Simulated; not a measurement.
## Random alloy of the diamond Si-Ge line, x = 0.625 (64 atoms): a reference run and its variants

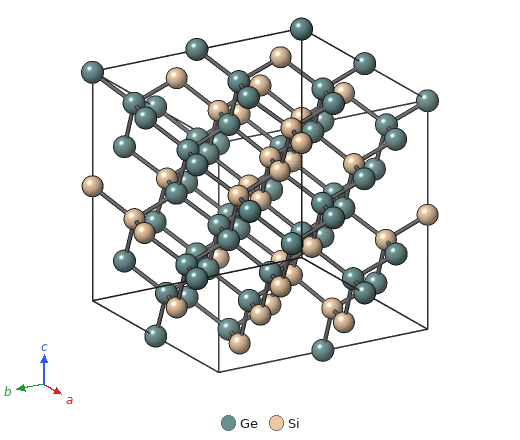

The cell (germanium teal, silicon light orange). Bonds to atoms that aren't drawn are left out. Some periodic images of atoms are drawn too.

The cell holds 64 atoms: 40 Ge and 24 Si. Cell: a = 11.302 Å, b = 11.302 Å, c = 11.302 Å, α = 90.0°, β = 90.0°, γ = 90.0°. It derives from Si and Ge. Diamond Si-Ge: 64 atoms, 40 of 64 Si sites given to Ge at random, cell and internal coordinates interpolated linearly between the end members (Vegard's rule); not relaxed, displaced by a Gaussian of 0.02 Å. Lattice constants are starting values near those of PBE.

Geometry: as built.

Reference run: Kohn-Sham DFT, PBE, PAW (set soft_2), plane waves, cutoff 420 eV, Γ point, gaussian smearing of 0.05 eV.

- r.m.s. force component: 0.3728 eV/Å
- pressure: -0.1141 GPa
- gap (highest filled to lowest empty level): 0.4063 eV
- SCF cycles: 9
- time: 25 s on 4 threads of Arm Neoverse V1, shared host

**Question.** The same geometry is run again with each of these changes. How far do the results move, and how long does each run take?
- support functions low
- functional r2SCAN (500 eV)
- own harder PAW set (820 eV)
- functional BLYP
- accuracy high
- functional revPBE
- cutoff 250 eV
- cutoff 300 eV

Differences are against the plane-wave reference (Kohn-Sham DFT, PBE, PAW (set soft_2), plane waves), whose r.m.s. force component is 0.373 eV/Å. Energies are set beside the reference only for runs with its functional, potentials and electron count. The program adds a Pulay correction for the finite basis to its stress, so pressure follows the cutoff otherwise than in a code without one. Times are for 4 threads of Arm Neoverse V1, shared host. The reference's time includes ELF and grids, which some other runs skip.

```tsv
run	Δ force, r.m.s. (meV/Å)	share of r.m.s. force (%)	Δ energy (meV/atom)	Δ pressure (GPa)	Δ gap (eV)	cycles	time	host memory (GiB)
reference	-	-	-	-	-	9	25 s	1.8
support functions low	0.267	0.0716	-0.919	0.0068	-1.0e-4	10	1.9 min	2.7
functional r2SCAN (500 eV)	28.3	7.59	-	-2.40	0.274	8	61 s	4.2
own harder PAW set (820 eV)	0.42	0.113	-	-0.0025	0.0036	12	77 s	4.2
functional BLYP	22.2	5.94	-	3.12	-0.0059	9	24 s	1.9
accuracy high	0.004	0.0011	0	0	0	11	26 s	2.0
functional revPBE	9.54	2.56	-	1.24	0.063	9	23 s	1.9
cutoff 250 eV	18.3	4.92	760	0.073	-0.0173	11	13 s	1.0
cutoff 300 eV	4.18	1.12	86.3	-0.0218	-0.0035	10	16 s	1.2
```

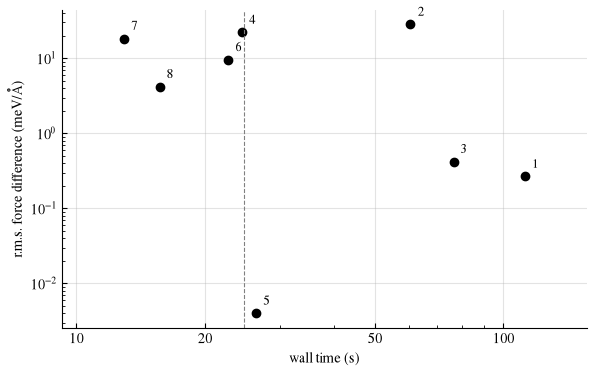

Force difference from the reference against wall time; the dashed line marks the reference's time. Points: 1 support functions low; 2 functional r2SCAN (500 eV); 3 own harder PAW set (820 eV); 4 functional BLYP; 5 accuracy high; 6 functional revPBE; 7 cutoff 250 eV; 8 cutoff 300 eV.

Among the changes of functional, dispersion, potentials or spin set against this reference, functional r2SCAN (500 eV) moves the forces most, by 28 meV/Å r.m.s. (7.6 %). Among numerical settings the force difference runs from 0.004 meV/Å (accuracy high) to 18 meV/Å (cutoff 250 eV). At 64 atoms the run with support functions low takes roughly 4.6 times the time of plane waves (whose run also made extra analyses, so the like-for-like ratio is larger), in 10 SCF cycles against 9. Differences between support functions and plane waves include what basis error the plane-wave run still has. 

[Logs are printed without paths, hosts, clocks, repeated set-up lines and the standing remarks that a program may print on its own settings, such as how far it seeks lower states.]

[Hosts, paths, dates, database ids (printed as entryN), source tags and the programs' standing remarks are cut or masked in the printed files.]
